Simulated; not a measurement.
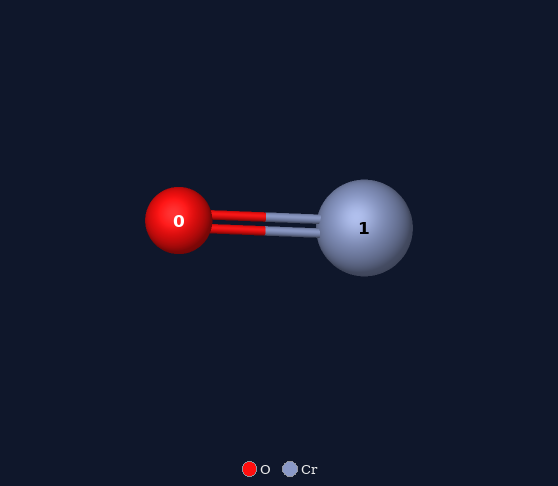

The structure as it stands in the input. Atoms are numbered from 0, in the order of the input.

Input:

```yaml
crystal:
  periodic: [false, false, false]
  atoms:
    - {symbol: O, position_ang: [0.655509, -0.217895, 0.336186]}
    - {symbol: Cr, position_ang: [-0.655509, 0.217895, -0.336186]}
basis:
  gaussian: {orbitals: def2-SVP}
hamiltonian: {xc: {name: revPBE}}
md: {timestep: 2 fs, n_steps: 50, ensemble: nvt_langevin, temperature: 1000, initial_velocities: maxwell_boltzmann, friction: 0.01, seed: 902}
```

Command:

```sh
dft run in.yaml --threads 2 --pin off --events-out ev --progress --plain --max-ram 20480MiB --backend cpu
```

What the program printed (its end):

```
mean field -30456.50700423 eV, -1119.2559882435 hartree, gradient 6.4e-6 eV, S^2 0.000000; 15 other end points of the search recorded, 0 dependent functions left out
the calculation of the forces begins
reference -30456.50705725 eV, -1119.2559901921 hartree; 16, 16 occupied and 29, 29 virtual orbitals, 540 factors
md step    50: t =   100.00 fs  T =   811.2 K  F+E_penalty+E_count = -30456.50700423 eV  E_kin = 0.209705 eV  (605 SCF iters)
Total energy: -30456.50705725 eV, -1119.2559901921 hartree
Atom 0 at     0.725408    -0.015078    -0.237956 Å, force     0.761237     0.012387     0.233412 eV/Å
Atom 1 at    -0.735151    -0.038845    -0.685796 Å, force    -0.761237    -0.012387    -0.233412 eV/Å
Dipole moment:    -0.413099    -0.006722    -0.126665 e Å
```

Self-consistency was reached.

The singlet of CrO was imposed, and no run here tests it against higher spins, which may well lie lower.

The run behind this (2 atoms in its input) needed 34 s of wall time on 2 threads of AMD EPYC 7R13. The host was shared with other jobs. The program was a development build.
